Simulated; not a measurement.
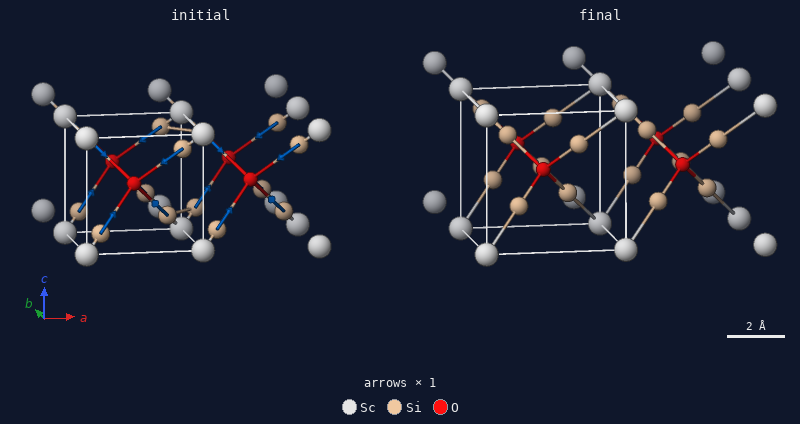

The structure of crystalline ScSi4O (a generated structure, set up in P-43m) (coarse preliminary run) before (left) and after (right) a relaxation, at one scale. The blue arrows give the displacements (the part carried along by the change of the cell is left out), at their true length.

Style: ball-and-stick. Shown: the cell of the calculation, repeated 2 × 2 × 1 with one cell outlined, slightly off an axis.

Theory: DFT PBE, scalar-relativistic, plane waves, PAW.

The input:
```yaml
crystal:
  lattice:
    - [4.21253378, 0.0, 0.0]
    - [0.0, 4.21253378, 0.0]
    - [0.0, 0.0, 4.21253378]
  atoms:
    - { symbol: Sc, position: [0.0, 0.0, 0.0] }
    - { symbol: Si, position: [0.148, 0.148, 0.148] }
    - { symbol: Si, position: [0.148, 0.852, 0.852] }
    - { symbol: Si, position: [0.852, 0.852, 0.148] }
    - { symbol: Si, position: [0.852, 0.148, 0.852] }
    - { symbol: O, position: [0.5, 0.5, 0.5] }
basis:
  ecutwfc: 420
kpoints:
  mp_grid: { grid: [4, 4, 4] }
hamiltonian:
  xc: pbe
scf:
  occupations: { method: gaussian, width: 0.1 }
  lower_state_search: "off"
output:
  forces: true
  stress: true
  eigenvalues: true
relax:
  adjacent_minimum: "off"
  f_tol: 0.04
  max_steps: 70
  cell: { stress_tol: 0.4 }
```

Run as
```bash
dft run input.yaml --threads 1 --pin off --max-ram 2560MiB --backend cpu --events-out ev --progress --plain --runs-dir out
```

### Describe what moved and what it gained.

The largest moves relative to the cell, 1.19 Å, are those of Si2, Si3, Si4 and Si5. Si3 goes along [1 −1 −1]. O and Sc stay in place. The drawn cell changes as follows: a = b = c 4.213 → 5.039 Å (+19.6 %); the volume changes by +71.1 %. Near-neighbour distances that change, for instance: Si2–Si3 1.763 → 4.058 Å, Sc1–Si2 1.080 → 2.485 Å, Si2–Si3 (another image) 4.194 → 3.068 Å, Si2–O6 2.568 → 1.879 Å. Near contacts open, among them: Si2–Si3 (1.76 → 4.06 Å), Si2–Si4 (1.76 → 4.06 Å), Si2–Si5 (1.76 → 4.06 Å), Si3–Si4 (1.76 → 4.06 Å). The space group stays P-43m (No. 215). The energy falls by 31688 meV per atom in 10 accepted moves (12 points after the start). Largest force component: 110 eV/Å at the start, 0.0006 eV/Å at the end. The pressure goes from 604.24 to 0.07 GPa. The SCF was repeated twice at an unchanged geometry on a basis and grid sized afresh for the cell, which shifted the energy by 78.8 meV per atom at most. The run took 85 s on 1 thread of Intel(R) Xeon(R) Processor @ 2.50GHz (Skylake/Cascade Lake) (shared host), peak memory 0.39 GiB.

Limits of the set-up: the k-point mesh may be coarse for a cell with partly filled bands.
